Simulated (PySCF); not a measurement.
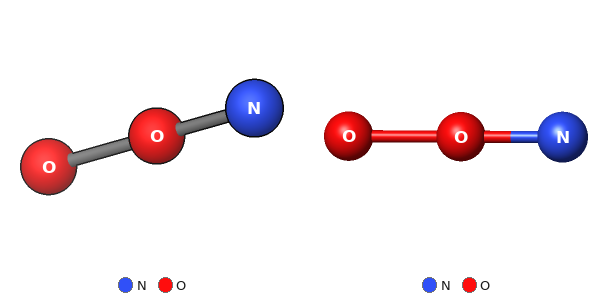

Both panels show the same species.

The species has charge +1 and is a spin singlet. Computed geometry: CAM-B3LYP/def2-TZVPP optimisation.

> Count the atoms of each element.

NO₂⁺, 3 atoms: 1 nitrogen and 2 oxygen.

> Give the symmetry (Schoenflies symbol).

C∞v.

> Count the bonded pairs by element.

1 N–O, 1 O–O. Sticks follow a distance rule.

The calculation behind this (3 atoms in its input) took 14 s on 2 threads of Arm Neoverse V1. The host was shared with other jobs.
